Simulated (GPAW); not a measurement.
## BN in line between two Sn chains: current against bias, fitted and tested on a withheld row

System: BN in line between two Sn chains, 12 Sn, 1 B and 1 N in the cell. Cell as run: a = 9.000, b = 9.000, c = 35.611 Å, angles 90.0, 90.0, 90.0°, 14 atoms. From the study “Geometry or basis: what sets the conductance of BN in line between two Sn chains”.

Method: GPAW LCAO, PAW setups; relaxation of the junction within the symmetry of its start, lead ends held; GPAW LCAO, PAW setups; Landauer transmission from Green's functions with principal layers (ASE), zero bias (GPAW 26.7.0). Settings shared by all rows: DZP basis, PBE, grid spacing 0.18 Å, smearing width 0.1 eV, energies (-2, 2, 0.025) eV, broadening 0.0001 eV, 1×1×2 SCF mesh, 14 k-points along the leads, period 8.25 Å, temperature 300 K. The leads kept an estimated spacing and the cell its length, so the junction may be under some tension or compression. The geometry comes from the orbital basis, which tends to overbind, and kept the symmetry of the start, so a structure of lower symmetry may lie lower. Spin-orbit coupling is left out, which matters for the heavy atoms here. The currents use the zero-bias T(E) throughout, which holds only while the bias is small against the distance to the nearest feature.

Current through one cell, from the zero-bias transmission. not self-consistent under bias; the bias window is split evenly.

Results; the value marked ? is withheld:

| bias (V) | current (μA) |
| --- | --- |
| 0.1 | 9.9 |
| 0.2 | 19.7 |
| 0.5 | 47.6 |
| 1 | 87.6 |
| 1.5 | ? |
| 2 | 143.7 |

Choose a law, fit it, and give the withheld current (bias = 1.5 V).

**Law.** With a transmission fixed at zero bias and a window split evenly, the current is odd in the bias: the first term is the conductance and the next ones follow the change of the transmission across the window. In symbols, I = c1 V + c3 V³ + c5 V⁵, with current in μA.

**Fit.** Least squares on 5 rows gives c1 = 98.329, c3 = -12.116 and c5 = 1.3741.

| bias (V) | computed | fit | computed − fit |
| --- | --- | --- | --- |
| 0.1 | 9.9 | 9.82 | 0.08 |
| 0.2 | 19.7 | 19.57 | 0.13 |
| 0.5 | 47.6 | 47.69 | -0.09 |
| 1 | 87.6 | 87.59 | 0.01 |
| 2 | 143.7 | 143.70 | 0.00 |

In this fit the linear term is a conductance of 1.27 G₀ (G₀ = 77.48 μS).

**Prediction.** At bias = 1.5 V the law predicts 117.04 μA. The computed value is 120.3 μA, 3.26 above the prediction (2.8 % of it). The row lies between fitted rows, so this is an interpolation. The miss is 41 times the rms residual of the fit, 0.08.

So the prediction fails: the law follows the fitted rows but not this one.

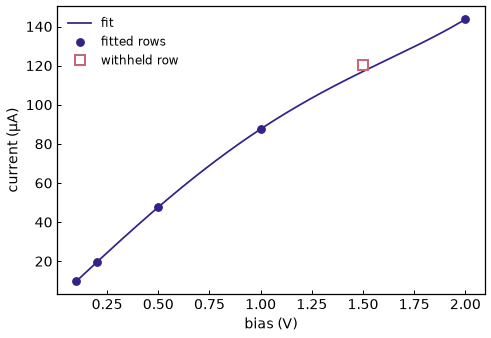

The rows, the fitted law and the withheld row.

The run (GPAW, transmission, PBE, LCAO, Sn12BN, 14 atoms, k-mesh 1×1×2, basis dzp, transverse mesh 1×1) took 1.8 min on 1 thread of Arm Neoverse V1, shared host.

[Hosts, paths, dates, database ids (printed as entryN), source tags and the programs' standing remarks are cut or masked in the printed files.]
